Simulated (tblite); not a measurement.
Molecular dynamics, with input and output: C₂H₃F

System: C₂H₃F.
Method: GFN2-xTB Langevin dynamics, gas phase (tblite 0.8.0).

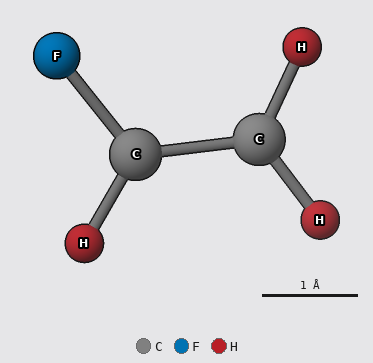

*The starting structure (ball-and-stick view, seen on its broad side).*

Bond lengths as drawn: C–C 1.31 Å, C–F 1.34 Å and C–H 1.07 to 1.08 Å.

**Input**
```
{"job": {"dt": 1.5, "steps": 8000, "equilibration": 400, "friction": 0.005, "h_mass": 4.0, "temperature": 500, "xc": "GFN2-xTB", "basis": "xTB", "kind": "md"}, "charge": 0, "multiplicity": 1}
C     -0.677047    -0.111864     0.110772
C      0.578025     0.124899    -0.200332
F      1.577063    -0.077034     0.672406
H     -1.458197     0.057762    -0.605088
H     -0.953789    -0.479294     1.082946
H      0.946436     0.493492    -1.147002
```

The first line tells a small driver script what to run in tblite; the rest is the geometry in Å.

Hardware: 1 CPU thread, shared host.

Launched with:
```bash
OMP_NUM_THREADS=1 python <driver script> task.json out
```

**The program's output**
```
t/fs     T/K   E - E0/eV
     0.0    624.1     0.0000
   525.0    494.6     0.1275
  1050.0    338.5     0.2659
  1575.0    296.7     0.1942
  2100.0    277.7     0.1793
  2625.0    569.0     0.2411
  3150.0    379.2     0.4466
  3675.0    725.9     0.4326
  4200.0    348.6     0.2705
  4725.0    349.9     0.1605
  5250.0    359.2     0.1452
  5775.0    414.1     0.4690
  6300.0    559.6     0.2980
  6825.0    554.9     0.5256
  7350.0    548.8     0.3818
  7875.0    792.5     0.2003
  8400.0    657.8     0.4087
  8925.0    567.3     0.2001
  9450.0    689.0     0.5546
  9975.0    374.2     0.3782
 10500.0    490.4     0.3270
 11025.0    237.8     0.3519
 11550.0    498.2     0.4962
 12075.0    925.5     0.3096
 12600.0    259.8     0.1778
```

**Trajectory as extended XYZ (Å, eV, eV/Å), 25 frames, from step=0 to step=8400**
```
6
Properties=species:S:1:pos:R:3:forces:R:3 step=0 time_fs=0.0 energy=-285.75916 temperature=624.1
C    -0.6770   -0.1119    0.1108    0.0010  -0.0010   0.0000
C     0.5780    0.1249   -0.2003   -0.0010   0.0030   0.0000
F     1.5771   -0.0770    0.6724   -0.0010  -0.0010  -0.0010
H    -1.4582    0.0578   -0.6051    0.0010   0.0000   0.0000
H    -0.9538   -0.4793    1.0829    0.0000  -0.0010   0.0000
H     0.9464    0.4935   -1.1470    0.0010  -0.0010  -0.0010
6
Properties=species:S:1:pos:R:3:forces:R:3 step=350 time_fs=525.0 energy=-285.63163 temperature=494.6
C     1.2197   -2.4881    0.4598    0.2930   0.3100   0.2380
C     1.1732   -1.6701   -0.5554   -0.9840  -1.7740  -1.6290
F     1.5826   -0.4441   -0.5625    0.6890   1.6690   0.0510
H     0.8179   -3.4458    0.3799   -0.4080  -1.1810  -0.2130
H     1.6697   -2.2593    1.3863    0.2130   0.4500   0.7050
H     0.7861   -2.0064   -1.5529    0.1960   0.5260   0.8480
6
Properties=species:S:1:pos:R:3:forces:R:3 step=700 time_fs=1050.0 energy=-285.49327 temperature=338.5
C     4.7660   -2.3661    0.3110    3.2060   0.4060  -1.0410
C     3.9533   -1.4692    0.7699   -2.5770   0.2560   0.3000
F     3.8000   -0.2832    0.1626    0.1770   0.1870   0.0920
H     5.0146   -3.2723    0.8126   -0.3800  -0.3720  -0.0010
H     5.5890   -1.9958   -0.3956   -1.3490  -0.7080   0.7940
H     3.0613   -1.6719    1.4067    0.9220   0.2310  -0.1430
6
Properties=species:S:1:pos:R:3:forces:R:3 step=1050 time_fs=1575.0 energy=-285.56494 temperature=296.7
C     5.0049   -2.5130   -2.3258   -0.8770   0.3830  -1.3130
C     5.2896   -2.0741   -1.1296    0.5090   1.9630   0.8870
F     4.6339   -0.9672   -0.5762    0.2830  -1.4160  -0.6490
H     5.5797   -3.2388   -2.8931   -0.1810   0.0940   0.6030
H     4.1510   -2.0695   -2.8894    0.6860  -0.5120   0.6560
H     6.1866   -2.2149   -0.5238   -0.4190  -0.5110  -0.1830
6
Properties=species:S:1:pos:R:3:forces:R:3 step=1400 time_fs=2100.0 energy=-285.57984 temperature=277.7
C     5.1589   -2.6464   -2.1644    2.8680   0.1770   1.8850
C     5.6135   -2.2912   -0.9397   -0.8520  -0.0930  -2.3500
F     4.6968   -1.9789   -0.0225    0.1210   0.2660   0.5070
H     5.8697   -3.0149   -2.8969   -0.3730   0.3690   0.0800
H     4.1434   -2.6381   -2.3399   -1.6260  -0.3140  -0.4000
H     6.6327   -2.0357   -0.6853   -0.1380  -0.4060   0.2780
6
Properties=species:S:1:pos:R:3:forces:R:3 step=1750 time_fs=2625.0 energy=-285.51810 temperature=569.0
C     5.3161   -3.3824    1.5636   -1.1520   0.5940  -0.8600
C     4.5479   -2.9938    0.5219    1.2140   0.3340   3.4680
F     3.7518   -1.9306    0.4464    0.0050   0.4820   0.4550
H     5.8477   -4.3160    1.3886   -0.0960   0.4640   0.3990
H     5.3692   -2.8771    2.5446    0.1060  -0.3170  -1.0360
H     4.4047   -3.5847   -0.2883   -0.0760  -1.5570  -2.4260
6
Properties=species:S:1:pos:R:3:forces:R:3 step=2100 time_fs=3150.0 energy=-285.31261 temperature=379.2
C     4.0105   -2.2644   -1.2435    0.4390   1.4720   1.3690
C     4.5016   -1.6047   -0.2242    0.0400  -1.0830  -0.8960
F     4.1339   -0.3540   -0.1895    0.2690   1.9470   1.2390
H     4.2138   -3.2260   -1.3287    0.7650  -3.9850  -0.6740
H     3.3831   -1.7940   -1.8932   -1.4910   0.9730  -1.5650
H     5.2099   -2.0517    0.4510   -0.0220   0.6760   0.5270
6
Properties=species:S:1:pos:R:3:forces:R:3 step=2450 time_fs=3675.0 energy=-285.32655 temperature=725.9
C     4.2988   -0.9286   -1.8760   -0.1330   3.1880  -2.7570
C     4.4336   -1.2930   -0.6488   -0.4350   2.2880   1.7710
F     4.1704   -0.4894    0.4574   -0.1550  -0.4370  -1.2550
H     4.6724   -1.4596   -2.7319   -0.1400  -0.6450   0.3040
H     4.0173    0.1411   -2.2632    0.0300  -1.9830   1.3000
H     4.9100   -2.1159   -0.2862    0.8330  -2.4110   0.6380
6
Properties=species:S:1:pos:R:3:forces:R:3 step=2800 time_fs=4200.0 energy=-285.48862 temperature=348.6
C     4.8913    0.5231   -1.4318   -1.7480   3.2030  -1.5480
C     5.4488   -0.2205   -0.5546    0.0570   0.7690   3.0400
F     5.7799   -1.4397   -0.8255    0.7390  -2.0640  -0.3760
H     4.4964    1.5719   -1.3924    0.7510  -1.2350   0.7210
H     4.7186    0.1482   -2.3931    0.0060  -0.6660  -1.2640
H     5.5710    0.0115    0.5184    0.1960  -0.0070  -0.5730
6
Properties=species:S:1:pos:R:3:forces:R:3 step=3150 time_fs=4725.0 energy=-285.59866 temperature=349.9
C     6.2094   -0.9632   -1.1776   -1.1530  -0.6710   0.0810
C     7.3805   -1.5060   -0.9726    2.0960  -0.3180  -0.5620
F     7.6569   -2.7574   -1.4533   -0.4030   0.3940   0.4140
H     5.9127    0.0177   -0.8821    0.2670   0.2550   0.1590
H     5.3732   -1.5934   -1.5344    0.7430   0.4260   0.0530
H     8.3840   -1.0930   -0.6481   -1.5500  -0.0850  -0.1450
6
Properties=species:S:1:pos:R:3:forces:R:3 step=3500 time_fs=5250.0 energy=-285.61397 temperature=359.2
C     7.1186    0.3318   -2.1708    1.6450  -2.1850   0.9820
C     7.7123   -0.8528   -1.8954   -1.6450   1.5020  -2.6330
F     7.7468   -1.8365   -2.8519   -0.0450   0.6690   0.4060
H     7.1160    1.0875   -1.4137   -0.1180   0.1330  -0.0440
H     6.7962    0.5212   -3.1599   -0.4550   0.1900  -0.3990
H     8.1887   -1.2097   -1.0536    0.6170  -0.3090   1.6880
6
Properties=species:S:1:pos:R:3:forces:R:3 step=3850 time_fs=5775.0 energy=-285.29018 temperature=414.1
C     7.0614    1.1153   -4.0853   -3.4400   0.9760   2.1460
C     7.8921    1.3086   -3.1169    3.6200   1.5560   1.6610
F     9.2788    1.0909   -3.2984   -1.4990  -0.3710  -0.0660
H     5.9687    1.3722   -3.8498    1.6820  -0.3850  -0.6120
H     7.2589    0.4655   -4.8374    0.5090  -1.1730  -2.1980
H     7.9140    1.9103   -2.1742   -0.8710  -0.6040  -0.9320
6
Properties=species:S:1:pos:R:3:forces:R:3 step=4200 time_fs=6300.0 energy=-285.46112 temperature=559.6
C     8.6827    1.1731   -2.9826    1.6970   1.1990  -1.4630
C     7.7384    1.2334   -3.9186    2.0070   0.8750   1.0000
F     7.8614    1.9489   -5.0577   -0.3530  -0.6000   0.5110
H     8.5091    0.6365   -2.1154   -0.4880  -0.8790   1.2730
H     9.7354    1.5885   -2.9904   -1.5260  -0.3290  -0.5410
H     6.8290    0.8054   -3.6145   -1.3370  -0.2660  -0.7790
6
Properties=species:S:1:pos:R:3:forces:R:3 step=4550 time_fs=6825.0 energy=-285.23354 temperature=554.9
C     9.4028    0.4149   -4.4687   -1.3580  -3.6060   1.0820
C     8.1481    0.1769   -4.1727   -0.7090  -0.2040   1.7390
F     7.2272    1.0773   -3.6927    0.6670  -0.5400  -1.2350
H    10.0657   -0.4262   -4.3642    0.0270  -0.2010  -0.7380
H     9.8098    1.2748   -4.6847    1.7860   4.2920  -0.8270
H     7.8524   -0.8466   -3.9524   -0.4130   0.2580  -0.0210
6
Properties=species:S:1:pos:R:3:forces:R:3 step=4900 time_fs=7350.0 energy=-285.37736 temperature=548.8
C     9.1582   -0.3127   -5.4859    1.7900   1.3560  -0.2410
C     8.3867    0.0642   -4.5020   -1.2250  -0.7840   0.5220
F     8.6829    0.9582   -3.5856    0.3080   0.4740   0.8460
H     8.5579   -0.8558   -6.1457    0.4110  -1.1690  -1.2720
H    10.2161    0.0937   -5.6998   -2.0840  -0.7550   0.2820
H     7.4087   -0.4556   -4.3088    0.8000   0.8790  -0.1370
6
Properties=species:S:1:pos:R:3:forces:R:3 step=5250 time_fs=7875.0 energy=-285.55882 temperature=792.5
C     8.6913   -0.8874   -6.6522   -0.1820  -0.5570  -1.0410
C     8.9407   -1.5521   -5.5349    0.7240   0.6750  -0.2390
F    10.0862   -1.2125   -4.9088    0.0580  -0.1700   0.5830
H     7.8480   -1.2672   -7.2525    0.4870   0.7590   0.3250
H     9.4044   -0.1328   -7.1162   -1.1700  -1.1840   0.9300
H     8.4110   -2.3306   -4.9735    0.0830   0.4780  -0.5580
6
Properties=species:S:1:pos:R:3:forces:R:3 step=5600 time_fs=8400.0 energy=-285.35051 temperature=657.8
C     9.4813   -1.1594   -6.3343   -1.5680  -0.8640  -1.1570
C     8.8886   -2.2913   -6.7533   -2.7910   3.5910   0.8520
F     9.6215   -3.2857   -7.0565    1.2250  -2.6750  -0.7400
H     8.8883   -0.2352   -6.1955    1.0130  -0.9100   0.1350
H    10.5368   -1.2950   -6.4445    0.4120   0.9800   0.5990
H     7.7572   -2.4197   -6.9030    1.7090  -0.1220   0.3110
6
Properties=species:S:1:pos:R:3:forces:R:3 step=5950 time_fs=8925.0 energy=-285.55904 temperature=567.3
C     9.9886   -1.7236   -5.3108   -1.3050   0.9650   0.2540
C     9.2721   -1.6529   -6.4236   -0.0420  -1.6250   0.1420
F     9.1492   -2.8640   -7.0857    0.0450   1.0250  -0.0730
H     9.9681   -0.9414   -4.5578    0.3620   0.0350  -0.5390
H    10.3389   -2.6700   -4.9741    0.4100  -0.3320  -0.0920
H     8.6572   -0.9013   -6.9148    0.5290  -0.0670   0.3070
6
Properties=species:S:1:pos:R:3:forces:R:3 step=6300 time_fs=9450.0 energy=-285.20458 temperature=689.0
C     7.7573   -0.6744   -5.8464    1.8770   0.3010   1.7440
C     8.5476   -1.6778   -6.1567   -0.5430  -1.5320  -1.9980
F     8.3582   -2.3049   -7.5065    0.8410   1.3700   3.0690
H     7.8959   -0.2248   -4.8183   -0.3680  -0.5260  -1.3900
H     7.3313   -0.1005   -6.6073   -1.1530   0.4020  -0.5730
H     9.2539   -2.2010   -5.4927   -0.6540  -0.0150  -0.8530
6
Properties=species:S:1:pos:R:3:forces:R:3 step=6650 time_fs=9975.0 energy=-285.38094 temperature=374.2
C     8.8684   -1.1475   -7.4802   -2.2480  -2.2440   1.8880
C     8.2289   -2.2061   -6.8689    0.4660   0.7210  -2.3310
F     7.0971   -2.7360   -7.4947    1.2140   0.6560   0.7170
H     9.6289   -0.6445   -6.9651    1.1070   0.0720   0.5200
H     8.4554   -0.5443   -8.2675   -0.3600  -0.4830  -0.1770
H     8.5637   -2.9576   -6.1109   -0.1790   1.2790  -0.6170
6
Properties=species:S:1:pos:R:3:forces:R:3 step=7000 time_fs=10500.0 energy=-285.43214 temperature=490.4
C     8.8200   -2.7532   -7.5953   -2.6530  -2.7890   0.3100
C     8.3023   -1.5981   -7.4129   -2.0080   1.4030   0.1970
F     7.0283   -1.3143   -7.0392    0.1860  -0.7330   0.1700
H     9.7374   -2.8960   -8.0016    2.2710  -0.2870  -0.7340
H     8.1463   -3.6283   -7.5046    0.7920   0.4030   0.3070
H     8.7086   -0.7000   -7.6976    1.4120   2.0020  -0.2490
6
Properties=species:S:1:pos:R:3:forces:R:3 step=7350 time_fs=11025.0 energy=-285.40725 temperature=237.8
C     9.2841   -1.5758   -6.0704    0.9640  -0.9820  -0.4900
C     8.1433   -1.8671   -5.4835   -0.9450   2.2820  -1.8320
F     6.9729   -1.1051   -5.7788    1.8330  -0.7500   0.5980
H    10.1779   -2.2316   -6.1559   -0.9480   0.2750   1.0210
H     9.4799   -0.7531   -6.7191   -0.6810   0.5580  -0.2620
H     7.8818   -2.5821   -4.7871   -0.2240  -1.3830   0.9640
6
Properties=species:S:1:pos:R:3:forces:R:3 step=7700 time_fs=11550.0 energy=-285.26299 temperature=498.2
C     7.5537   -1.5896   -6.5479    1.4600  -0.5310  -1.2460
C     6.9118   -0.8214   -5.7626   -0.0380   4.0770   1.7300
F     7.4301    0.4805   -5.3080   -0.7690  -2.5230  -1.1460
H     7.2459   -2.5601   -6.8216   -0.4300  -0.4930  -0.2690
H     8.4449   -1.2019   -6.9592    1.1740  -0.2080  -0.1290
H     5.8994   -0.8327   -5.5406   -1.3970  -0.3220   1.0610
6
Properties=species:S:1:pos:R:3:forces:R:3 step=8050 time_fs=12075.0 energy=-285.44959 temperature=925.5
C     6.6486    1.1511   -6.7739   -1.2050  -2.8420  -2.9960
C     7.3929    1.8427   -6.0038    1.2780   1.1050   2.9980
F     7.1872    1.9633   -4.6230   -0.1660  -0.2000  -1.4900
H     6.8766    0.8878   -7.8467    0.1590   1.0640   1.1870
H     5.8471    0.4765   -6.5108   -0.2310   0.5460   0.6950
H     8.3057    2.3589   -6.2126    0.1650   0.3270  -0.3940
6
Properties=species:S:1:pos:R:3:forces:R:3 step=8400 time_fs=12600.0 energy=-285.58137 temperature=259.8
C     6.5926    2.4826   -6.9614    0.5850   0.3820   0.6540
C     6.9551    2.5182   -5.6916    0.8660  -0.2710  -0.9460
F     8.1980    2.1966   -5.3248    0.4400  -0.0810   0.2880
H     5.6162    2.7945   -7.0754   -1.8780   0.4210  -0.6430
H     7.1500    2.3572   -7.8737    0.3300  -0.3770   0.5160
H     6.3694    2.8077   -4.8443   -0.3430  -0.0740   0.1300
```

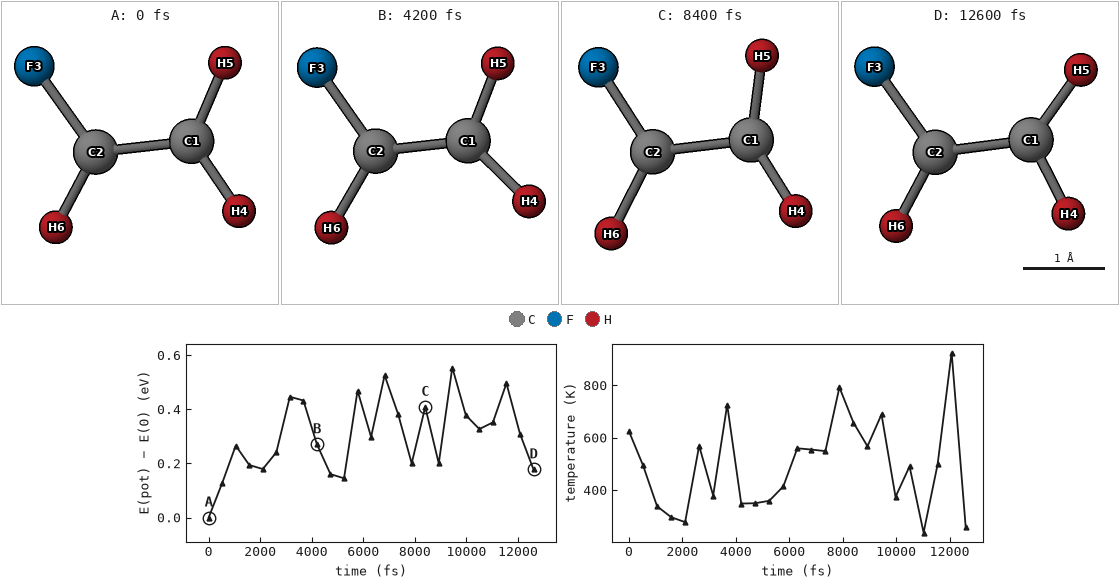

*Frames of the molecular dynamics (ball-and-stick, seen at a tilt) above the curves, on which the letters mark them.*

The trajectory kept here has 25 frames over 12600 fs. The temperature starts at 624 K, ranges from 238 to 926 K and averages 550 K over the second half. The potential energy ends 0.178 eV above its first value. After an unweighted best fit of the last frame on the first, the root-mean-square displacement is 0.09 Å.

**Key numbers**

- outcome: finished
- mean temperature over the second half: 550 K
- trajectory: 25 frames kept, 12600 fs
- wall time: 18 s
- peak memory: 0.38 GiB

Hardware: one thread of AMD EPYC 7B13. The machine was shared with other jobs.
